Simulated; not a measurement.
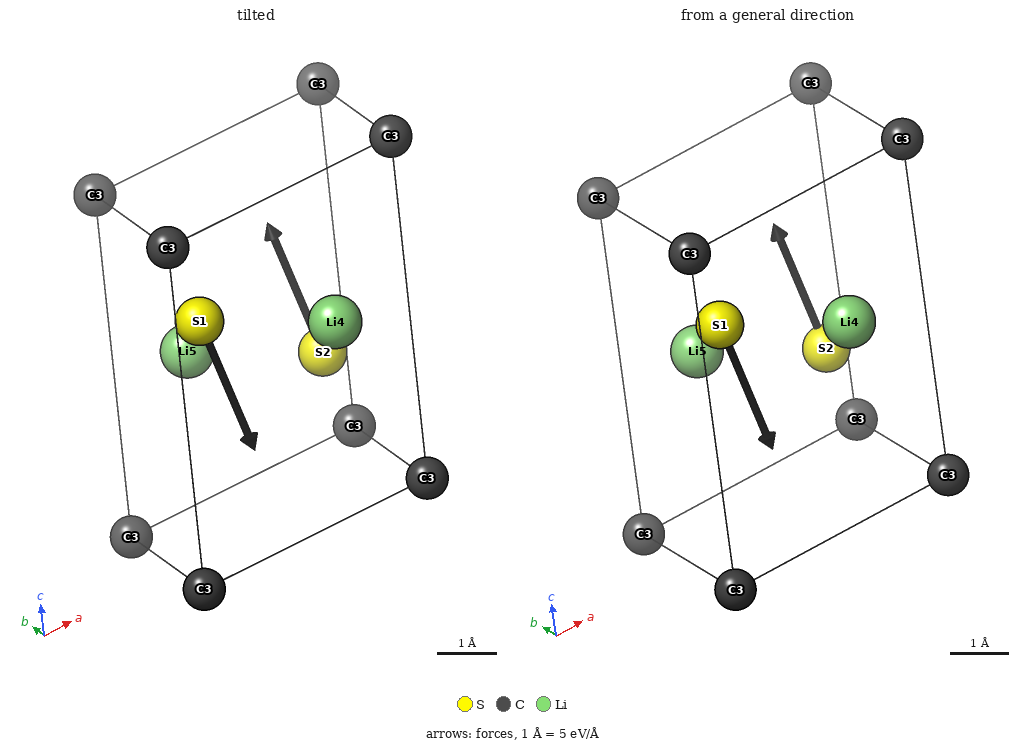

Structure drawing (spheres-only), viewed slightly off an axis and from a general direction. Atoms at the boundary of the simulation cell (the box) are drawn once for each face, edge or corner they touch. The arrows are the computed forces on the atoms.

System: Li₂CS₂. Theory: DFT, PAW plane waves, PBE. Numerical settings: plane-wave cutoff 420 eV, a 9×9×9 mesh of k-points, Fermi-Dirac smearing of 0.1 eV, no spin polarisation.

> Could this be the end point of a relaxation?

No. The atoms still feel forces of up to about 11 eV/Å, far above a usual threshold of 0.01 to 0.03 eV/Å.

> Which atom feels the largest force?

S1 and S2, about 11 eV/Å.

Where the cell comes from: a generated cell, made by putting these elements into a known structure type (the compound may or may not exist in this form). No relaxation was applied. The program was used for an electronic-structure calculation on it.

The run behind this (5 atoms in its input) took 85 s on one thread (processor not recorded). The program was a development build.
